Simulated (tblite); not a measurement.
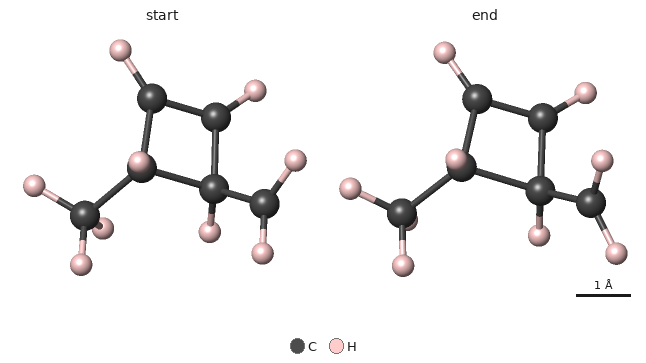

The structure of C₆H₉ (multiplicity 2) before (left) and after (right) a relaxation, at one scale.

The picture is a ball-and-stick view, seen at a tilt.

All numbers below come from GFN2-xTB geometry optimisation, gas phase in tblite. 

**Summarise the run.**

An H atom moves most after the best rigid fit: 0.66 Å. Largest moves by element: H 0.66 Å, C 0.13 Å. Among the contacts that change: C–C 1.521 → 1.595 Å, C–C 1.465 → 1.521 Å, C–C 1.492 → 1.452 Å, C–H 1.117 → 1.088 Å. Among the angles between lasting bonds that change: C–C–C 109.3° → 116.9°, C–C–C 108.8° → 115.4°, H–C–H 114.1° → 108.6°. Among other motions, torsion angles change about C–C by about 35°. The energy falls by 8.55 kcal/mol in 83 geometry steps.

The GFN2-xTB geometry optimisation behind this (15 atoms in its input) took 0.29 s on one thread of Arm Neoverse V2, with a peak memory of 0.18 GiB. The host was shared with other jobs.
